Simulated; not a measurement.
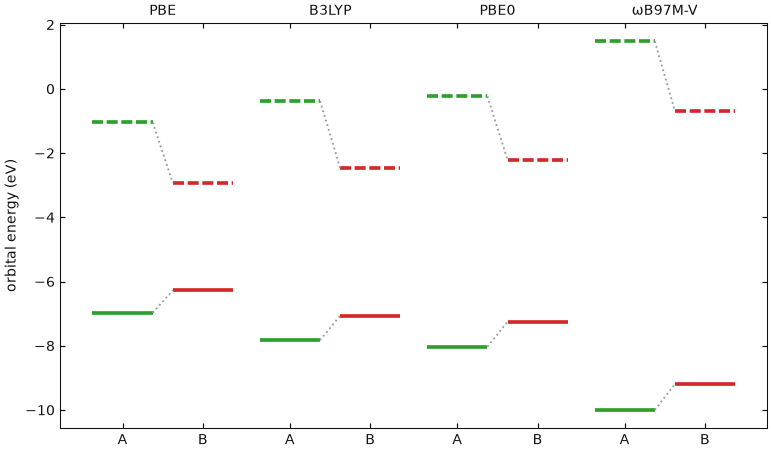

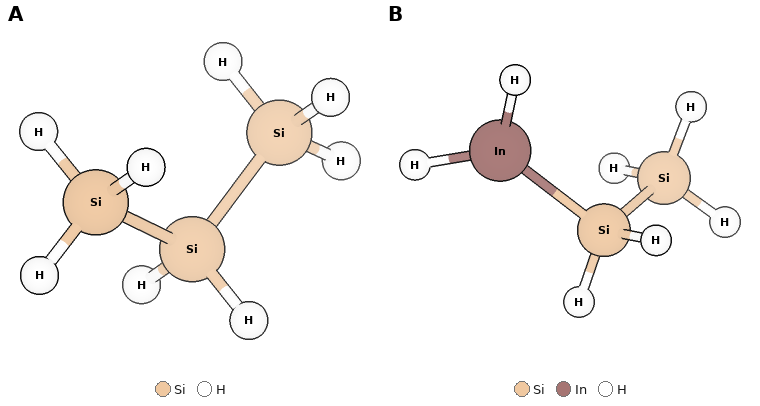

One change: A, Si₃H₈ (SMILES [SiH3][SiH2][SiH3]), becomes B, InSi₂H₇ (SMILES [SiH3][SiH2][InH2]). SiH₃ on Si is replaced by InH₂. HOMO (solid) and LUMO (dashed) computed in def2-TZVPP at PBE0-D4/def2-TZVP geometries, both minima by their frequencies, gas phase. Empty levels above zero depend strongly on the basis.

Q: What does the change do to HOMO and LUMO?

A: PBE: the HOMO rises by 0.69 eV, the LUMO falls by 1.89 eV, and the separation goes from 5.93 to 3.35 eV. B3LYP: the HOMO rises by 0.77 eV, the LUMO falls by 2.09 eV, and the separation goes from 7.45 to 4.60 eV. PBE0: the HOMO rises by 0.78 eV, the LUMO falls by 1.98 eV, and the separation goes from 7.80 to 5.04 eV. ωB97M-V: the HOMO rises by 0.81 eV, the LUMO falls by 2.17 eV, and the separation goes from 11.48 to 8.50 eV.

Q: Do the functionals agree on the effect?

A: They agree on the direction for both levels; the HOMO shift lies between 0.69 and 0.81 eV and the LUMO shift between −2.17 and −1.89 eV, while the separations themselves differ by up to 5.6 eV between functionals.

Caveats: core potentials past krypton; spin-orbit coupling is left out, and with In it can shift these values.
